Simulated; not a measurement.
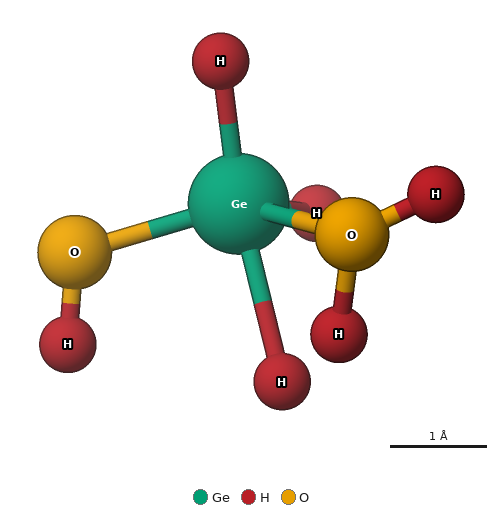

Figure 1. The input geometry (ball-and-stick view, seen at a tilt). Sticks mark near contacts.

## Molecular dynamics of GeH6O2 (part 1 of 4)

GeH6O2, computed with RKS B3LYP/def2-SVP.

It belongs to a series of runs on one base structure; here: dynamics from the highest image of the converged band.

## What the program printed
```
Engine: dft, aarch64-unknown-linux-gnu
Functional definition: B3LYP
  parameter a0 = 0.2
  parameter ax = 0.72
  parameter ac = 0.81
  exchange = (1 - a0 - ax)*slater_x + ax*b88_x + a0*exact_x
  correlation = (1 - ac)*vwn_rpa_c + ac*lyp_c
949 factors; integrals over basis functions are off by at most 3.0e-4 eV
mean field evaluation 1: about -60691.5430 eV, gradient 6.8e1 eV
mean field evaluation 2: about -60666.6624 eV, gradient 1.3e2 eV
mean field evaluation 4: about -60699.2659 eV, gradient 7.2e0 eV
mean field evaluation 8: about -60699.3629 eV, gradient 3.1e-1 eV
mean field -60699.36307202 eV, -2230.6604493908 hartree, gradient 6.1e-5 eV, S^2 0.000000; 0 other end points of the search recorded, 0 dependent functions left out
the calculation of the forces begins
reference -60699.36330557 eV, -2230.6604579733 hartree; 27, 27 occupied and 63, 63 virtual orbitals, 949 factors
md step     0: t =     0.00 fs  T =   100.0 K  F+E_penalty+E_count = -60699.36307202 eV  E_kin = 0.090482 eV  conserved = -60699.27259002 eV  (25 SCF iters)
these checks for a lower state are left out or cut short: starts, cluster_reference, orbital_swaps, neighbouring_geometries, increment
949 factors; integrals over basis functions are off by at most 3.0e-4 eV
mean field evaluation 16: about -60699.3529 eV, gradient 6.4e-1 eV
mean field -60699.36122533 eV, -2230.6603815259 hartree, gradient 4.3e-5 eV, S^2 0.000000; 0 other end points of the search recorded, 0 dependent functions left out
the calculation of the forces begins
reference -60699.36145836 eV, -2230.6603900899 hartree; 27, 27 occupied and 63, 63 virtual orbitals, 949 factors
md step     1: t =     0.50 fs  T =    98.0 K  F+E_penalty+E_count = -60699.36122533 eV  E_kin = 0.088672 eV  conserved = -60699.27255292 eV  (27 SCF iters)
[... from here on the SCF iterations and repeated set-up lines of each step are left out, up to the last step ...]
md step     2: t =     1.00 fs  T =    92.6 K  F+E_penalty+E_count = -60699.35626924 eV  E_kin = 0.083816 eV  conserved = -60699.27245292 eV  (27 SCF iters)
md step     3: t =     1.50 fs  T =    85.6 K  F+E_penalty+E_count = -60699.34975358 eV  E_kin = 0.077416 eV  conserved = -60699.27233709 eV  (27 SCF iters)
md step     4: t =     2.00 fs  T =    78.7 K  F+E_penalty+E_count = -60699.34346490 eV  E_kin = 0.071201 eV  conserved = -60699.27226369 eV  (26 SCF iters)
md step     5: t =     2.50 fs  T =    73.2 K  F+E_penalty+E_count = -60699.33853814 eV  E_kin = 0.066272 eV  conserved = -60699.27226603 eV  (22 SCF iters)
md step     6: t =     3.00 fs  T =    69.2 K  F+E_penalty+E_count = -60699.33495556 eV  E_kin = 0.062626 eV  conserved = -60699.27232966 eV  (26 SCF iters)
md step     7: t =     3.50 fs  T =    65.6 K  F+E_penalty+E_count = -60699.33176031 eV  E_kin = 0.059356 eV  conserved = -60699.27240452 eV  (26 SCF iters)
md step     8: t =     4.00 fs  T =    61.2 K  F+E_penalty+E_count = -60699.32780938 eV  E_kin = 0.055369 eV  conserved = -60699.27244013 eV  (26 SCF iters)
md step     9: t =     4.50 fs  T =    55.4 K  F+E_penalty+E_count = -60699.32254631 eV  E_kin = 0.050131 eV  conserved = -60699.27241491 eV  (27 SCF iters)
md step    10: t =     5.00 fs  T =    48.6 K  F+E_penalty+E_count = -60699.31634667 eV  E_kin = 0.044004 eV  conserved = -60699.27234217 eV  (27 SCF iters)
md step    11: t =     5.50 fs  T =    42.1 K  F+E_penalty+E_count = -60699.31032875 eV  E_kin = 0.038072 eV  conserved = -60699.27225666 eV  (24 SCF iters)
md step    12: t =     6.00 fs  T =    37.2 K  F+E_penalty+E_count = -60699.30582070 eV  E_kin = 0.033625 eV  conserved = -60699.27219579 eV  (23 SCF iters)
md step    13: t =     6.50 fs  T =    34.9 K  F+E_penalty+E_count = -60699.30377373 eV  E_kin = 0.031589 eV  conserved = -60699.27218499 eV  (24 SCF iters)
md step    14: t =     7.00 fs  T =    35.5 K  F+E_penalty+E_count = -60699.30435654 eV  E_kin = 0.032126 eV  conserved = -60699.27223033 eV  (24 SCF iters)
md step    15: t =     7.50 fs  T =    38.2 K  F+E_penalty+E_count = -60699.30685842 eV  E_kin = 0.034542 eV  conserved = -60699.27231658 eV  (24 SCF iters)
md step    16: t =     8.00 fs  T =    41.5 K  F+E_penalty+E_count = -60699.30993219 eV  E_kin = 0.037521 eV  conserved = -60699.27241146 eV  (24 SCF iters)
md step    17: t =     8.50 fs  T =    43.8 K  F+E_penalty+E_count = -60699.31211259 eV  E_kin = 0.039638 eV  conserved = -60699.27247415 eV  (28 SCF iters)
md step    18: t =     9.00 fs  T =    44.2 K  F+E_penalty+E_count = -60699.31245138 eV  E_kin = 0.039979 eV  conserved = -60699.27247270 eV  (28 SCF iters)
md step    19: t =     9.50 fs  T =    42.7 K  F+E_penalty+E_count = -60699.31100350 eV  E_kin = 0.038601 eV  conserved = -60699.27240242 eV  (25 SCF iters)
md step    20: t =    10.00 fs  T =    40.4 K  F+E_penalty+E_count = -60699.30888072 eV  E_kin = 0.036585 eV  conserved = -60699.27229554 eV  (27 SCF iters)
md step    21: t =    10.50 fs  T =    39.3 K  F+E_penalty+E_count = -60699.30774271 eV  E_kin = 0.035534 eV  conserved = -60699.27220871 eV  (24 SCF iters)
md step    22: t =    11.00 fs  T =    40.6 K  F+E_penalty+E_count = -60699.30892988 eV  E_kin = 0.036740 eV  conserved = -60699.27218939 eV  (24 SCF iters)
md step    23: t =    11.50 fs  T =    44.8 K  F+E_penalty+E_count = -60699.31274592 eV  E_kin = 0.040502 eV  conserved = -60699.27224372 eV  (25 SCF iters)
md step    24: t =    12.00 fs  T =    50.9 K  F+E_penalty+E_count = -60699.31836522 eV  E_kin = 0.046033 eV  conserved = -60699.27233255 eV  (27 SCF iters)
md step    25: t =    12.50 fs  T =    57.5 K  F+E_penalty+E_count = -60699.32442261 eV  E_kin = 0.052023 eV  conserved = -60699.27239914 eV  (27 SCF iters)
md step    26: t =    13.00 fs  T =    63.5 K  F+E_penalty+E_count = -60699.32987947 eV  E_kin = 0.057475 eV  conserved = -60699.27240409 eV  (26 SCF iters)
md step    27: t =    13.50 fs  T =    68.9 K  F+E_penalty+E_count = -60699.33464079 eV  E_kin = 0.062298 eV  conserved = -60699.27234270 eV  (26 SCF iters)
md step    28: t =    14.00 fs  T =    74.5 K  F+E_penalty+E_count = -60699.33964816 eV  E_kin = 0.067409 eV  conserved = -60699.27223931 eV  (26 SCF iters)
md step    29: t =    14.50 fs  T =    82.2 K  F+E_penalty+E_count = -60699.34651627 eV  E_kin = 0.074386 eV  conserved = -60699.27213054 eV  (26 SCF iters)
md step    30: t =    15.00 fs  T =    93.9 K  F+E_penalty+E_count = -60699.35696695 eV  E_kin = 0.084917 eV  conserved = -60699.27204950 eV  (26 SCF iters)
md step    31: t =    15.50 fs  T =   110.8 K  F+E_penalty+E_count = -60699.37231357 eV  E_kin = 0.100299 eV  conserved = -60699.27201507 eV  (26 SCF iters)
md step    32: t =    16.00 fs  T =   133.9 K  F+E_penalty+E_count = -60699.39316119 eV  E_kin = 0.121130 eV  conserved = -60699.27203095 eV  (26 SCF iters)
md step    33: t =    16.50 fs  T =   162.8 K  F+E_penalty+E_count = -60699.41937123 eV  E_kin = 0.147284 eV  conserved = -60699.27208702 eV  (27 SCF iters)
md step    34: t =    17.00 fs  T =   196.8 K  F+E_penalty+E_count = -60699.45025904 eV  E_kin = 0.178093 eV  conserved = -60699.27216585 eV  (26 SCF iters)
md step    35: t =    17.50 fs  T =   235.0 K  F+E_penalty+E_count = -60699.48490956 eV  E_kin = 0.212655 eV  conserved = -60699.27225458 eV  (26 SCF iters)
md step    36: t =    18.00 fs  T =   276.4 K  F+E_penalty+E_count = -60699.52243481 eV  E_kin = 0.250081 eV  conserved = -60699.27235341 eV  (26 SCF iters)
md step    37: t =    18.50 fs  T =   320.0 K  F+E_penalty+E_count = -60699.56204356 eV  E_kin = 0.289576 eV  conserved = -60699.27246714 eV  (26 SCF iters)
md step    38: t =    19.00 fs  T =   365.2 K  F+E_penalty+E_count = -60699.60302970 eV  E_kin = 0.330456 eV  conserved = -60699.27257410 eV  (26 SCF iters)
md step    39: t =    19.50 fs  T =   411.7 K  F+E_penalty+E_count = -60699.64511177 eV  E_kin = 0.372518 eV  conserved = -60699.27259395 eV  (26 SCF iters)
md step    40: t =    20.00 fs  T =   460.9 K  F+E_penalty+E_count = -60699.68949723 eV  E_kin = 0.417069 eV  conserved = -60699.27242838 eV  (25 SCF iters)
md step    41: t =    20.50 fs  T =   517.1 K  F+E_penalty+E_count = -60699.73998183 eV  E_kin = 0.467868 eV  conserved = -60699.27211377 eV  (26 SCF iters)
md step    42: t =    21.00 fs  T =   585.8 K  F+E_penalty+E_count = -60699.80197936 eV  E_kin = 0.530053 eV  conserved = -60699.27192660 eV  (26 SCF iters)
md step    43: t =    21.50 fs  T =   669.9 K  F+E_penalty+E_count = -60699.87833058 eV  E_kin = 0.606155 eV  conserved = -60699.27217581 eV  (26 SCF iters)
md step    44: t =    22.00 fs  T =   765.1 K  F+E_penalty+E_count = -60699.96505104 eV  E_kin = 0.692238 eV  conserved = -60699.27281264 eV  (26 SCF iters)
md step    45: t =    22.50 fs  T =   860.7 K  F+E_penalty+E_count = -60700.05223549 eV  E_kin = 0.778809 eV  conserved = -60699.27342638 eV  (26 SCF iters)
md step    46: t =    23.00 fs  T =   946.5 K  F+E_penalty+E_count = -60700.13010777 eV  E_kin = 0.856456 eV  conserved = -60699.27365225 eV  (27 SCF iters)
md step    47: t =    23.50 fs  T =  1018.0 K  F+E_penalty+E_count = -60700.19455223 eV  E_kin = 0.921104 eV  conserved = -60699.27344846 eV  (27 SCF iters)
md step    48: t =    24.00 fs  T =  1077.6 K  F+E_penalty+E_count = -60700.24804981 eV  E_kin = 0.975040 eV  conserved = -60699.27301021 eV  (27 SCF iters)
md step    49: t =    24.50 fs  T =  1132.1 K  F+E_penalty+E_count = -60700.29692384 eV  E_kin = 1.024351 eV  conserved = -60699.27257264 eV  (25 SCF iters)
md step    50: t =    25.00 fs  T =  1188.5 K  F+E_penalty+E_count = -60700.34772010 eV  E_kin = 1.075416 eV  conserved = -60699.27230366 eV  (26 SCF iters)
md step    51: t =    25.50 fs  T =  1251.3 K  F+E_penalty+E_count = -60700.40448697 eV  E_kin = 1.132198 eV  conserved = -60699.27228910 eV  (26 SCF iters)
md step    52: t =    26.00 fs  T =  1320.5 K  F+E_penalty+E_count = -60700.46734738 eV  E_kin = 1.194802 eV  conserved = -60699.27254584 eV  (26 SCF iters)
md step    53: t =    26.50 fs  T =  1391.7 K  F+E_penalty+E_count = -60700.53224408 eV  E_kin = 1.259223 eV  conserved = -60699.27302070 eV  (25 SCF iters)
md step    54: t =    27.00 fs  T =  1457.1 K  F+E_penalty+E_count = -60700.59193164 eV  E_kin = 1.318380 eV  conserved = -60699.27355161 eV  (25 SCF iters)
md step    55: t =    27.50 fs  T =  1508.5 K  F+E_penalty+E_count = -60700.63873097 eV  E_kin = 1.364899 eV  conserved = -60699.27383184 eV  (26 SCF iters)
md step    56: t =    28.00 fs  T =  1542.6 K  F+E_penalty+E_count = -60700.66931655 eV  E_kin = 1.395798 eV  conserved = -60699.27351838 eV  (25 SCF iters)
md step    57: t =    28.50 fs  T =  1565.9 K  F+E_penalty+E_count = -60700.68949590 eV  E_kin = 1.416875 eV  conserved = -60699.27262116 eV  (25 SCF iters)
md step    58: t =    29.00 fs  T =  1593.1 K  F+E_penalty+E_count = -60700.71327721 eV  E_kin = 1.441448 eV  conserved = -60699.27182968 eV  (25 SCF iters)
md step    59: t =    29.50 fs  T =  1636.1 K  F+E_penalty+E_count = -60700.75237453 eV  E_kin = 1.480390 eV  conserved = -60699.27198421 eV  (25 SCF iters)
md step    60: t =    30.00 fs  T =  1692.4 K  F+E_penalty+E_count = -60700.80435283 eV  E_kin = 1.531355 eV  conserved = -60699.27299820 eV  (26 SCF iters)
md step    61: t =    30.50 fs  T =  1746.2 K  F+E_penalty+E_count = -60700.85395466 eV  E_kin = 1.580031 eV  conserved = -60699.27392379 eV  (25 SCF iters)
md step    62: t =    31.00 fs  T =  1782.2 K  F+E_penalty+E_count = -60700.88667195 eV  E_kin = 1.612588 eV  conserved = -60699.27408415 eV  (24 SCF iters)
md step    63: t =    31.50 fs  T =  1796.6 K  F+E_penalty+E_count = -60700.89913688 eV  E_kin = 1.625577 eV  conserved = -60699.27355973 eV  (25 SCF iters)
md step    64: t =    32.00 fs  T =  1796.9 K  F+E_penalty+E_count = -60700.89866146 eV  E_kin = 1.625860 eV  conserved = -60699.27280114 eV  (25 SCF iters)
md step    65: t =    32.50 fs  T =  1795.4 K  F+E_penalty+E_count = -60700.89669103 eV  E_kin = 1.624488 eV  conserved = -60699.27220343 eV  (24 SCF iters)
md step    66: t =    33.00 fs  T =  1802.1 K  F+E_penalty+E_count = -60700.90253932 eV  E_kin = 1.630562 eV  conserved = -60699.27197690 eV  (25 SCF iters)
md step    67: t =    33.50 fs  T =  1821.0 K  F+E_penalty+E_count = -60700.91981201 eV  E_kin = 1.647634 eV  conserved = -60699.27217795 eV  (25 SCF iters)
md step    68: t =    34.00 fs  T =  1848.6 K  F+E_penalty+E_count = -60700.94536938 eV  E_kin = 1.672624 eV  conserved = -60699.27274566 eV  (26 SCF iters)
md step    69: t =    34.50 fs  T =  1875.4 K  F+E_penalty+E_count = -60700.97040094 eV  E_kin = 1.696920 eV  conserved = -60699.27348061 eV  (26 SCF iters)
md step    70: t =    35.00 fs  T =  1889.7 K  F+E_penalty+E_count = -60700.98381378 eV  E_kin = 1.709798 eV  conserved = -60699.27401564 eV  (25 SCF iters)
md step    71: t =    35.50 fs  T =  1883.5 K  F+E_penalty+E_count = -60700.97811817 eV  E_kin = 1.704214 eV  conserved = -60699.27390422 eV  (24 SCF iters)
md step    72: t =    36.00 fs  T =  1860.1 K  F+E_penalty+E_count = -60700.95600691 eV  E_kin = 1.683012 eV  conserved = -60699.27299502 eV  (24 SCF iters)
md step    73: t =    36.50 fs  T =  1834.7 K  F+E_penalty+E_count = -60700.93191112 eV  E_kin = 1.660036 eV  conserved = -60699.27187487 eV  (24 SCF iters)
md step    74: t =    37.00 fs  T =  1824.8 K  F+E_penalty+E_count = -60700.92270710 eV  E_kin = 1.651119 eV  conserved = -60699.27158776 eV  (24 SCF iters)
md step    75: t =    37.50 fs  T =  1834.8 K  F+E_penalty+E_count = -60700.93265072 eV  E_kin = 1.660208 eV  conserved = -60699.27244240 eV  (24 SCF iters)
md step    76: t =    38.00 fs  T =  1851.7 K  F+E_penalty+E_count = -60700.94906454 eV  E_kin = 1.675474 eV  conserved = -60699.27359054 eV  (24 SCF iters)
md step    77: t =    38.50 fs  T =  1857.0 K  F+E_penalty+E_count = -60700.95436670 eV  E_kin = 1.680270 eV  conserved = -60699.27409653 eV  (24 SCF iters)
md step    78: t =    39.00 fs  T =  1841.5 K  F+E_penalty+E_count = -60700.94002416 eV  E_kin = 1.666232 eV  conserved = -60699.27379233 eV  (24 SCF iters)
md step    79: t =    39.50 fs  T =  1809.0 K  F+E_penalty+E_count = -60700.90990445 eV  E_kin = 1.636850 eV  conserved = -60699.27305447 eV  (24 SCF iters)
md step    80: t =    40.00 fs  T =  1771.3 K  F+E_penalty+E_count = -60700.87504527 eV  E_kin = 1.602723 eV  conserved = -60699.27232237 eV  (24 SCF iters)
md step    81: t =    40.50 fs  T =  1740.6 K  F+E_penalty+E_count = -60700.84684436 eV  E_kin = 1.574965 eV  conserved = -60699.27187937 eV  (25 SCF iters)
md step    82: t =    41.00 fs  T =  1724.6 K  F+E_penalty+E_count = -60700.83234545 eV  E_kin = 1.560493 eV  conserved = -60699.27185215 eV  (24 SCF iters)
md step    83: t =    41.50 fs  T =  1723.9 K  F+E_penalty+E_count = -60700.83203367 eV  E_kin = 1.559788 eV  conserved = -60699.27224529 eV  (25 SCF iters)
md step    84: t =    42.00 fs  T =  1731.7 K  F+E_penalty+E_count = -60700.83977736 eV  E_kin = 1.566847 eV  conserved = -60699.27293079 eV  (24 SCF iters)
md step    85: t =    42.50 fs  T =  1736.8 K  F+E_penalty+E_count = -60700.84507899 eV  E_kin = 1.571481 eV  conserved = -60699.27359841 eV  (23 SCF iters)
md step    86: t =    43.00 fs  T =  1728.9 K  F+E_penalty+E_count = -60700.83816521 eV  E_kin = 1.564381 eV  conserved = -60699.27378471 eV  (24 SCF iters)
md step    87: t =    43.50 fs  T =  1706.3 K  F+E_penalty+E_count = -60700.81706632 eV  E_kin = 1.543911 eV  conserved = -60699.27315520 eV  (24 SCF iters)
md step    88: t =    44.00 fs  T =  1679.9 K  F+E_penalty+E_count = -60700.79204290 eV  E_kin = 1.520020 eV  conserved = -60699.27202325 eV  (24 SCF iters)
md step    89: t =    44.50 fs  T =  1667.5 K  F+E_penalty+E_count = -60700.78019743 eV  E_kin = 1.508813 eV  conserved = -60699.27138430 eV  (24 SCF iters)
md step    90: t =    45.00 fs  T =  1678.8 K  F+E_penalty+E_count = -60700.79091542 eV  E_kin = 1.519041 eV  conserved = -60699.27187409 eV  (24 SCF iters)
md step    91: t =    45.50 fs  T =  1706.4 K  F+E_penalty+E_count = -60700.81691530 eV  E_kin = 1.543964 eV  conserved = -60699.27295179 eV  (26 SCF iters)
md step    92: t =    46.00 fs  T =  1733.1 K  F+E_penalty+E_count = -60700.84180173 eV  E_kin = 1.568150 eV  conserved = -60699.27365220 eV  (25 SCF iters)
md step    93: t =    46.50 fs  T =  1746.8 K  F+E_penalty+E_count = -60700.85416474 eV  E_kin = 1.580550 eV  conserved = -60699.27361503 eV  (25 SCF iters)
md step    94: t =    47.00 fs  T =  1746.8 K  F+E_penalty+E_count = -60700.85366090 eV  E_kin = 1.580572 eV  conserved = -60699.27308879 eV  (25 SCF iters)
md step    95: t =    47.50 fs  T =  1741.1 K  F+E_penalty+E_count = -60700.84787851 eV  E_kin = 1.575409 eV  conserved = -60699.27246946 eV  (25 SCF iters)
md step    96: t =    48.00 fs  T =  1739.9 K  F+E_penalty+E_count = -60700.84635751 eV  E_kin = 1.574322 eV  conserved = -60699.27203536 eV  (26 SCF iters)
md step    97: t =    48.50 fs  T =  1750.7 K  F+E_penalty+E_count = -60700.85597990 eV  E_kin = 1.584047 eV  conserved = -60699.27193248 eV  (25 SCF iters)
md step    98: t =    49.00 fs  T =  1775.2 K  F+E_penalty+E_count = -60700.87843769 eV  E_kin = 1.606230 eV  conserved = -60699.27220758 eV  (25 SCF iters)
md step    99: t =    49.50 fs  T =  1808.8 K  F+E_penalty+E_count = -60700.90945910 eV  E_kin = 1.636658 eV  conserved = -60699.27280087 eV  (26 SCF iters)
md step   100: t =    50.00 fs  T =  1841.8 K  F+E_penalty+E_count = -60700.93994392 eV  E_kin = 1.666456 eV  conserved = -60699.27348842 eV  (24 SCF iters)
md step   101: t =    50.50 fs  T =  1863.2 K  F+E_penalty+E_count = -60700.95973757 eV  E_kin = 1.685878 eV  conserved = -60699.27385987 eV  (24 SCF iters)
md step   102: t =    51.00 fs  T =  1868.3 K  F+E_penalty+E_count = -60700.96399397 eV  E_kin = 1.690477 eV  conserved = -60699.27351707 eV  (25 SCF iters)
md step   103: t =    51.50 fs  T =  1863.5 K  F+E_penalty+E_count = -60700.95871748 eV  E_kin = 1.686155 eV  conserved = -60699.27256272 eV  (24 SCF iters)
md step   104: t =    52.00 fs  T =  1864.1 K  F+E_penalty+E_count = -60700.95846947 eV  E_kin = 1.686631 eV  conserved = -60699.27183807 eV  (24 SCF iters)
md step   105: t =    52.50 fs  T =  1880.8 K  F+E_penalty+E_count = -60700.97387020 eV  E_kin = 1.701749 eV  conserved = -60699.27212168 eV  (23 SCF iters)
md step   106: t =    53.00 fs  T =  1909.3 K  F+E_penalty+E_count = -60701.00065125 eV  E_kin = 1.727549 eV  conserved = -60699.27310194 eV  (24 SCF iters)
md step   107: t =    53.50 fs  T =  1934.3 K  F+E_penalty+E_count = -60701.02399180 eV  E_kin = 1.750179 eV  conserved = -60699.27381305 eV  (24 SCF iters)
md step   108: t =    54.00 fs  T =  1943.6 K  F+E_penalty+E_count = -60701.03238819 eV  E_kin = 1.758604 eV  conserved = -60699.27378396 eV  (24 SCF iters)
md step   109: t =    54.50 fs  T =  1936.3 K  F+E_penalty+E_count = -60701.02520941 eV  E_kin = 1.751966 eV  conserved = -60699.27324367 eV  (24 SCF iters)
md step   110: t =    55.00 fs  T =  1920.1 K  F+E_penalty+E_count = -60701.01000247 eV  E_kin = 1.737379 eV  conserved = -60699.27262311 eV  (24 SCF iters)
md step   111: t =    55.50 fs  T =  1905.2 K  F+E_penalty+E_count = -60700.99611346 eV  E_kin = 1.723907 eV  conserved = -60699.27220674 eV  (24 SCF iters)
md step   112: t =    56.00 fs  T =  1898.6 K  F+E_penalty+E_count = -60700.99003629 eV  E_kin = 1.717934 eV  conserved = -60699.27210245 eV  (24 SCF iters)
md step   113: t =    56.50 fs  T =  1902.2 K  F+E_penalty+E_count = -60700.99342532 eV  E_kin = 1.721104 eV  conserved = -60699.27232093 eV  (24 SCF iters)
```

Time and hardware: the B3LYP/def2-SVP dynamics run behind this (9 atoms in its input) needed 4.9 min of wall time on 2 threads of Arm Neoverse V2, with a peak memory of 0.18 GiB. The command was `dft run input.yaml --threads 2 --pin off --max-ram 3072MiB --backend cpu --events-out ev --progress --plain --runs-dir out`. The host was shared with other jobs. The program was a development build.
